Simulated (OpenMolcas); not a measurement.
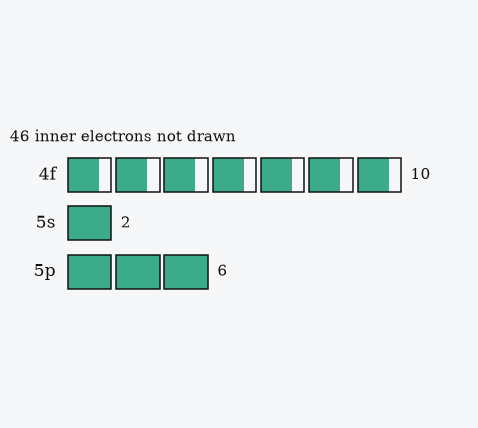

The outer shells of the leading configuration of the lowest level: a box for each of the 2l + 1 orbitals, shaded by the share of the shell that is filled, with the electron count at the right.

## Multiconfigurational calculation for Ho³⁺ complex (part 1 of 2)

- system: Ho³⁺ with 6 ligands (Cl; trigonal antiprism, 2.59 Å), neutralised by 6 outer point charges of +0.5 e, whose field is part of the energies.
- method: state-averaged CASSCF, active space 10 electrons in the shell 4f, basis ANO-RCC-VDZP on the metal and ANO-RCC-VDZP on the ligands, DKH2 scalar Hamiltonian, spin-orbit coupling by RASSI with atomic mean-field integrals (OpenMolcas)

Input:
```
&GATEWAY
Coord
7

Ho 0.0 0.0 0.0
Cl 0.000000 2.283670 1.221865
Cl -1.977716 -1.141835 1.221865
Cl 1.977716 -1.141835 1.221865
Cl 0.000000 -2.283670 -1.221865
Cl 1.977716 1.141835 -1.221865
Cl -1.977716 1.141835 -1.221865
Basis=Ho.ANO-RCC-VDZP,Cl.ANO-RCC-VDZP
Group=XYZ
NoMove
AngMom=0.0 0.0 0.0
AMFI
RICD
XField
3 Angstrom 0
0.000000 4.752502 2.542800 0.500000
4.115787 -2.376251 2.542800 0.500000
4.115787 2.376251 -2.542800 0.500000
&SEWARD
&RASSCF
FileOrb=start.orb
Symmetry=1
Spin=5
nActEl=10 0 0
Inactive=42 39
Ras2=0 7
CIRoot=35 35 1
SDav=35
CIMx=300
Iter=150 100
PrWF=0.3
OrbListing=Nothing
MaxOrb=0
LevShft=1.0
>>> COPY $Project.JobIph JOB001
&RASSCF
FileOrb=start.orb
Symmetry=1
Spin=3
nActEl=10 0 0
Inactive=42 39
Ras2=0 7
CIRoot=162 162 1
SDav=210
CIMx=300
Iter=150 100
PrWF=0.3
OrbListing=Nothing
MaxOrb=0
CIOnly
LevShft=1.0
>>> COPY $Project.JobIph JOB002
&RASSCF
FileOrb=start.orb
Symmetry=1
Spin=1
nActEl=10 0 0
Inactive=42 39
Ras2=0 7
CIRoot=162 162 1
SDav=196
CIMx=300
Iter=150 100
PrWF=0.3
OrbListing=Nothing
MaxOrb=0
CIOnly
LevShft=1.0
>>> COPY $Project.JobIph JOB003
&RASSI
NrOfJobIphs=3 30 106 31
1 2 3 4 5 6 7 8 9 10 11 12 13 14 15 16 17 18 19 20 21 22 23 24 25 26 27
28 29 30
1 2 3 4 5 6 7 8 9 10 11 12 13 14 15 16 17 18 19 20 21 22 23 24 25 26 27
28 29 30 31 32 33 34 35 36 37 38 39 40 41 42 43 44 45 46 47 48 49 50 51
52 53 54 55 56 57 58 59 60 61 62 63 64 65 66 67 68 69 70 71 72 73 74 75
76 77 78 79 80 81 82 83 84 85 86 87 88 89 90 91 92 93 94 95 96 97 98 99
100 101 102 103 104 105 106
1 2 3 4 5 6 7 8 9 10 11 12 13 14 15 16 17 18 19 20 21 22 23 24 25 26 27
28 29 30 31
IphNames
JOB001
JOB002
JOB003
EJob
SpinOrbit
DIPRint=1.0
SOCoupling=1000.0
Subsets=2
Property=9
'ANGMOM' 1 'ANGMOM' 2 'ANGMOM' 3 'MLTPL  1' 1 'MLTPL  1' 2 'MLTPL  1' 3
'AMFI' 1 'AMFI' 2 'AMFI' 3
SOProperty=3
'ANGMOM' 1 'ANGMOM' 2 'ANGMOM' 3
```

The file start.orb holds starting orbitals from an earlier step. A driver script formed the levels outside the program, from RASSI's spin-orbit matrix and the active-space energies, averaged over the components of each term or state.

Command:
```bash
OMP_NUM_THREADS=1 MOLCAS_MEM=2457 MOLCAS_PROJECT=a pymolcas a.inp > a.log  # once for each step of the input, in one work folder
```

Log (extracts):
```
--- SEWARD ---
Basis set label: HO.ANO-RCC...7S6P4D2F1G.

      Electronic valence basis set:
      ------------------
      Associated Effective Charge  67.000000 au
      Associated Actual Charge     67.000000 au
      Nuclear Model: Point charge

      Shell  nPrim  nBasis  Cartesian Spherical Contaminant
         s      25       7        X
         p      22       6        X
         d      15       4                 X
         f      11       2                 X
         g       4       1                 X
                  Relativistic Douglas-Kroll-Hess integrals:
                    - DKH order of Hamiltonian: 2
                    - DKH order of Properties : 0
                  Atomic mean-field integrals
--- RASSCF ---
Wave function specifications:
      -----------------------------

      Number of closed shell electrons         162
      Number of electrons in active shells      10
      Max number of holes in RAS1 space          0
      Max nr of electrons in RAS3 space          0
      Number of inactive orbitals               81
      Number of active orbitals                  7
      Number of secondary orbitals              88
      Spin quantum number                      2.0
      State symmetry                             1
Orbital specifications:
      -----------------------

      Symmetry species                           1   2
                                                ag  au
      Frozen orbitals                            0   0
      Inactive orbitals                         42  39
      Active orbitals                            0   7
      RAS1 orbitals                              0   0
      RAS2 orbitals                              0   7
      RAS3 orbitals                              0   0
      Secondary orbitals                        48  40
      Deleted orbitals                           0   0
      Number of basis functions                 90  86
      Number of CSFs                            35
      Number of root(s) required                35
      Iter CI   SX   CI       RASSCF       Energy    max ROT     max BLB   max BLB  Level Ln srch  Step   QN
          iter iter root      energy       change     param      element    value   shift minimum  type update
 Nr of preliminary CI iterations:   1
      Total energies have been shifted. Add               -15000.00 au
        1   1    9    0  -371.15928756    0.00E+00  -4.13E-02   40  47 2  2.90E-01*  1.54   0.00    SX    NO
        2   1   10    0  -371.52250356   -3.63E-01*  3.12E-02   14  62 1  1.20E-01*  1.08   0.00    SX    NO
        3   1   10    0  -371.64664107   -1.24E-01*  2.02E-02   22  44 1  7.57E-02*  1.16   0.00    SX    NO
        4   1   10    0  -371.68047306   -3.38E-02*  1.30E-02   22  44 1  4.54E-02*  1.02   0.00    SX    NO
        5   1    9    0  -371.69284684   -1.24E-02*  1.60E-02   22  44 1  3.04E-02*  1.06   1.27    QN   YES
        6   1    9    0  -371.69982272   -6.98E-03* -6.26E-03   43  50 2  9.72E-03*  1.02   1.33    QN   YES
        7   1    8    0  -371.70087815   -1.06E-03* -1.47E-03   19  55 2 -3.52E-03*  1.01   1.29    QN   YES
        8   1    8    0  -371.70108338   -2.05E-04*  9.53E-04   24  57 1 -1.73E-03*  1.01   1.41    QN   YES
        9   1    7    0  -371.70113096   -4.76E-05* -4.65E-04   15  60 2 -7.87E-04*  1.01   1.31    QN   YES
       10   1    7    0  -371.70114092   -9.96E-06*  2.84E-04   11  55 2  3.69E-04*  1.01   1.49    QN   YES
       11   1    7    0  -371.70114415   -3.23E-06* -1.03E-04   22  63 1 -1.62E-04*  1.01   1.33    QN   YES
       12   1    6    0  -371.70114486   -7.05E-07*  3.94E-05   24  69 2  1.43E-04*  1.01   1.41    QN   YES
       13   1    6    0  -371.70114503   -1.70E-07* -1.45E-05   15  60 2  5.04E-05   1.01   1.29    QN   YES
       14   1    5    0  -371.70114505   -2.69E-08* -7.48E-06   19  58 2  1.83E-05   1.01   1.34    QN   YES
       15   1    5    0  -371.70114506   -5.19E-09  -4.86E-06   33  78 2 -1.05E-05   1.01   1.55    QN   YES
      Convergence after 15 iterations
       16   1    5    0  -371.70114506   -1.59E-09  -4.86E-06   15  60 2 -6.11E-06   1.01   1.55    QN   YES
      Natural orbitals and occupation numbers for root  1
      sym 2:   1.000000   1.218844   1.781156   1.090176   1.781156   1.218844   1.909824
      Natural orbitals and occupation numbers for root  2
      sym 2:   1.019624   1.404981   1.594080   1.024505   1.577608   1.404362   1.974841
      Natural orbitals and occupation numbers for root  3
      sym 2:   1.029174   1.255387   1.661613   1.098776   1.320443   1.736171   1.898436
::    RASSCF root number  1 Total energy: -15371.78264637
::    RASSCF root number  2 Total energy: -15371.78237661
::    RASSCF root number  3 Total energy: -15371.78237661
::    RASSCF root number  4 Total energy: -15371.78217298
::    RASSCF root number  5 Total energy: -15371.78208306
::    RASSCF root number  6 Total energy: -15371.78208306
::    RASSCF root number  7 Total energy: -15371.78135282
::    RASSCF root number  8 Total energy: -15371.78123907
::    RASSCF root number  9 Total energy: -15371.78121670
::    RASSCF root number 10 Total energy: -15371.78121670
::    RASSCF root number 11 Total energy: -15371.78099686
::    RASSCF root number 12 Total energy: -15371.78087165
::    RASSCF root number 13 Total energy: -15371.78087165
::    RASSCF root number 14 Total energy: -15371.70215708
::    RASSCF root number 15 Total energy: -15371.70156604
::    RASSCF root number 16 Total energy: -15371.70135600
::    RASSCF root number 17 Total energy: -15371.70135600
::    RASSCF root number 18 Total energy: -15371.70116610
::    RASSCF root number 19 Total energy: -15371.70059276
::    RASSCF root number 20 Total energy: -15371.70059276
::    RASSCF root number 21 Total energy: -15371.70054935
::    RASSCF root number 22 Total energy: -15371.65608249
::    RASSCF root number 23 Total energy: -15371.65608249
::    RASSCF root number 24 Total energy: -15371.65560069
::    RASSCF root number 25 Total energy: -15371.65530904
::    RASSCF root number 26 Total energy: -15371.65530904
::    RASSCF root number 27 Total energy: -15371.65490038
::    RASSCF root number 28 Total energy: -15371.65447621
::    RASSCF root number 29 Total energy: -15371.65447621
::    RASSCF root number 30 Total energy: -15371.65388834
--- RASSCF ---
Wave function specifications:
      -----------------------------

      Number of closed shell electrons         162
      Number of electrons in active shells      10
      Max number of holes in RAS1 space          0
      Max nr of electrons in RAS3 space          0
      Number of inactive orbitals               81
      Number of active orbitals                  7
      Number of secondary orbitals              88
      Spin quantum number                      1.0
      State symmetry                             1
Orbital specifications:
      -----------------------

      Symmetry species                           1   2
                                                ag  au
      Frozen orbitals                            0   0
      Inactive orbitals                         42  39
      Active orbitals                            0   7
      RAS1 orbitals                              0   0
      RAS2 orbitals                              0   7
      RAS3 orbitals                              0   0
      Secondary orbitals                        48  40
      Deleted orbitals                           0   0
      Number of basis functions                 90  86
      Number of CSFs                           210
      Number of root(s) required               162
      Iter CI   SX   CI       RASSCF       Energy    max ROT     max BLB   max BLB  Level Ln srch  Step   QN
          iter iter root      energy       change     param      element    value   shift minimum  type update
 Nr of preliminary CI iterations:   1
        1   1    0    0-15371.59180323    0.00E+00   0.00E+00   43  50 2 -1.09E-02*  0.00   0.00    SX    NO
      Natural orbitals and occupation numbers for root  1
      sym 2:   1.398897   1.416669   1.427412   1.415236   1.450052   1.439273   1.452460
      Natural orbitals and occupation numbers for root  2
      sym 2:   1.400418   1.411985   1.427423   1.416686   1.444467   1.447483   1.451537
      Natural orbitals and occupation numbers for root  3
      sym 2:   1.411800   1.419603   1.419603   1.429309   1.437841   1.437841   1.444003
::    RASSCF root number  1 Total energy: -15371.68589118
::    RASSCF root number  2 Total energy: -15371.68589118
::    RASSCF root number  3 Total energy: -15371.68588905
::    RASSCF root number  4 Total energy: -15371.68588694
::    RASSCF root number  5 Total energy: -15371.68588694
::    RASSCF root number  6 Total energy: -15371.68588145
::    RASSCF root number  7 Total energy: -15371.68583056
::    RASSCF root number  8 Total energy: -15371.68583056
::    RASSCF root number  9 Total energy: -15371.68579205
::    RASSCF root number 10 Total energy: -15371.68578166
::    RASSCF root number 11 Total energy: -15371.68574471
::    RASSCF root number 12 Total energy: -15371.68574471
::    RASSCF root number 13 Total energy: -15371.68569742
::    RASSCF root number 14 Total energy: -15371.68569742
::    RASSCF root number 15 Total energy: -15371.68568072
::    RASSCF root number 16 Total energy: -15371.65954633
::    RASSCF root number 17 Total energy: -15371.65950727
::    RASSCF root number 18 Total energy: -15371.65950727
::    RASSCF root number 19 Total energy: -15371.65943060
::    RASSCF root number 20 Total energy: -15371.65943060
::    RASSCF root number 21 Total energy: -15371.65940508
::    RASSCF root number 22 Total energy: -15371.65886101
::    RASSCF root number 23 Total energy: -15371.65875282
::    RASSCF root number 24 Total energy: -15371.65875282
::    RASSCF root number 25 Total energy: -15371.65849288
::    RASSCF root number 26 Total energy: -15371.65849287
::    RASSCF root number 27 Total energy: -15371.64929714
::    RASSCF root number 28 Total energy: -15371.64929714
::    RASSCF root number 29 Total energy: -15371.64916335
::    RASSCF root number 30 Total energy: -15371.64916335
--- RASSCF ---
Wave function specifications:
      -----------------------------

      Number of closed shell electrons         162
      Number of electrons in active shells      10
      Max number of holes in RAS1 space          0
      Max nr of electrons in RAS3 space          0
      Number of inactive orbitals               81
      Number of active orbitals                  7
      Number of secondary orbitals              88
      Spin quantum number                      0.0
      State symmetry                             1
Orbital specifications:
      -----------------------

      Symmetry species                           1   2
                                                ag  au
      Frozen orbitals                            0   0
      Inactive orbitals                         42  39
      Active orbitals                            0   7
      RAS1 orbitals                              0   0
      RAS2 orbitals                              0   7
      RAS3 orbitals                              0   0
      Secondary orbitals                        48  40
      Deleted orbitals                           0   0
      Number of basis functions                 90  86
      Number of CSFs                           196
      Number of root(s) required               162
      Iter CI   SX   CI       RASSCF       Energy    max ROT     max BLB   max BLB  Level Ln srch  Step   QN
          iter iter root      energy       change     param      element    value   shift minimum  type update
 Nr of preliminary CI iterations:   1
        1   1    0    0-15371.51070871    0.00E+00   0.00E+00   43  50 2 -1.87E-02*  0.00   0.00    SX    NO
      Natural orbitals and occupation numbers for root  1
      sym 2:   1.271897   1.305931   1.826880   1.098693   1.798222   1.307586   1.390791
      Natural orbitals and occupation numbers for root  2
      sym 2:   1.271942   1.305102   1.798253   1.098691   1.826850   1.308373   1.390790
      Natural orbitals and occupation numbers for root  3
      sym 2:   1.187363   1.516704   1.531781   1.849774   1.318473   1.324127   1.271778
::    RASSCF root number  1 Total energy: -15371.62801305
::    RASSCF root number  2 Total energy: -15371.62801305
::    RASSCF root number  3 Total energy: -15371.62772918
::    RASSCF root number  4 Total energy: -15371.62772918
::    RASSCF root number  5 Total energy: -15371.62767777
::    RASSCF root number  6 Total energy: -15371.62752458
::    RASSCF root number  7 Total energy: -15371.62730773
::    RASSCF root number  8 Total energy: -15371.62730773
::    RASSCF root number  9 Total energy: -15371.62724219
::    RASSCF root number 10 Total energy: -15371.62719702
::    RASSCF root number 11 Total energy: -15371.62719702
::    RASSCF root number 12 Total energy: -15371.62676292
::    RASSCF root number 13 Total energy: -15371.62664478
::    RASSCF root number 14 Total energy: -15371.62664478
::    RASSCF root number 15 Total energy: -15371.62644461
::    RASSCF root number 16 Total energy: -15371.62644461
::    RASSCF root number 17 Total energy: -15371.62637789
::    RASSCF root number 18 Total energy: -15371.61006916
::    RASSCF root number 19 Total energy: -15371.61006916
::    RASSCF root number 20 Total energy: -15371.61001839
::    RASSCF root number 21 Total energy: -15371.60923066
::    RASSCF root number 22 Total energy: -15371.60923066
::    RASSCF root number 23 Total energy: -15371.59732562
::    RASSCF root number 24 Total energy: -15371.59691071
::    RASSCF root number 25 Total energy: -15371.59691071
::    RASSCF root number 26 Total energy: -15371.59633198
::    RASSCF root number 27 Total energy: -15371.59633198
::    RASSCF root number 28 Total energy: -15371.59626385
::    RASSCF root number 29 Total energy: -15371.59586389
::    RASSCF root number 30 Total energy: -15371.59503980
```

(Continued in part 2.) Outcome of the run: converged.

The OpenMolcas run behind this (7 atoms in its input) needed 2 min of wall time on one thread of Arm Neoverse V1. The host was shared, so the time is rough.
